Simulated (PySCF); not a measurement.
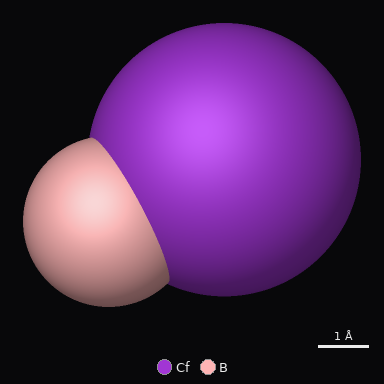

A diatomic species, drawn at its PBE0/cc-pVDZ-DK/X2C (UKS) bond length. State: neutral, quartet. Singly occupied orbitals: π↑ δ↑ φ↑. Program: PySCF 2.14.0; spin-free X2C-1e, Gaussian nucleus.

Give the equilibrium distance, the harmonic wavenumber and the dissociation energy to ground-configuration atoms with HSE06/cc-pVDZ-DK/X2C (UKS); M06-L/cc-pVDZ-DK/X2C (UKS); PBE/cc-pVDZ-DK/X2C (UKS); PBE0/cc-pVDZ-DK/X2C (UKS); r2SCAN/cc-pVDZ-DK/X2C (UKS); r2SCAN0/cc-pVDZ-DK/X2C (UKS).

The species is CfB.

```csv
level,r_e (Å),ω_e (cm⁻¹),D_e (eV)
HSE06/cc-pVDZ-DK/X2C (UKS),2.667,286,0.84
M06-L/cc-pVDZ-DK/X2C (UKS),2.685,277,0.84
PBE/cc-pVDZ-DK/X2C (UKS),2.531,291,1.18
PBE0/cc-pVDZ-DK/X2C (UKS),2.663,288,0.84
r2SCAN/cc-pVDZ-DK/X2C (UKS),2.603,303,1.15
r2SCAN0/cc-pVDZ-DK/X2C (UKS),2.654,309,0.91
```

The determinant isn't a pure spin state (⟨S²⟩ up to 5.36).
